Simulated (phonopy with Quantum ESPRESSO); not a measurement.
# Atomic motion in the optical modes of ZnH₂

ZnH₂, trigonal, space group P3̄m1 (No. 164), with a = 2.706 Å and c = 4.128 Å. The arrows show how the atoms move in three of the vibrations at the zone centre; half a period later all arrows turn round. Modes computed with LDA in Quantum ESPRESSO and phonopy by finite displacements in a 1 × 1 × 1 supercell.

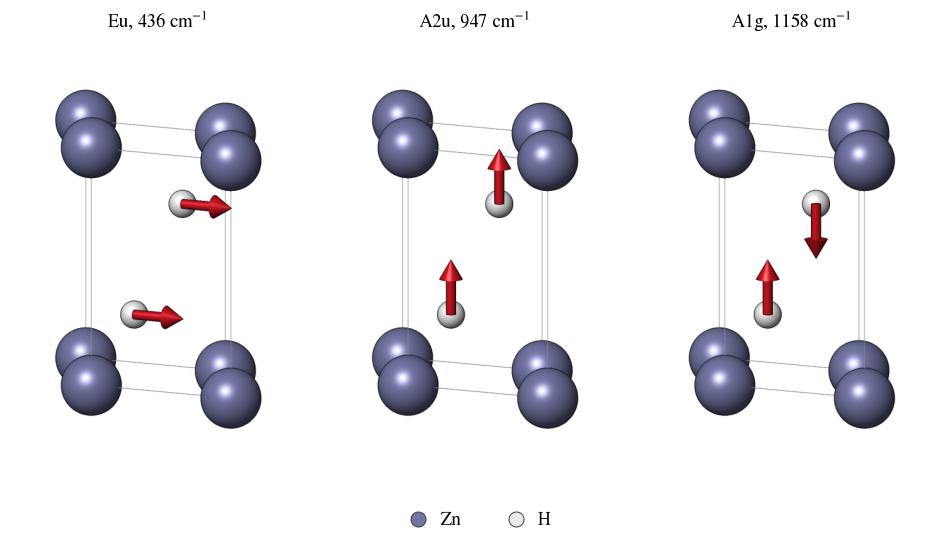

- The Eu mode at 436 cm⁻¹ is twofold, so the motion can also point elsewhere; in it H has 97 % of the kinetic energy.
- The A2u mode at 947 cm⁻¹: H has 97 % of the kinetic energy.
- The A1g mode at 1158 cm⁻¹: only H atoms move.

The structure was drawn up for calculations; no measured crystal of this kind stands behind it.

Measured cost: 17 s on 4 threads of AMD EPYC 9B45 (Zen 5), shared host (Quantum ESPRESSO, forces on displaced supercells, LDA, ZnH2, 3 atoms, k-mesh 9×9×6, supercell 1×1×1).

[This study's Quantum ESPRESSO runs used version 7.5.]
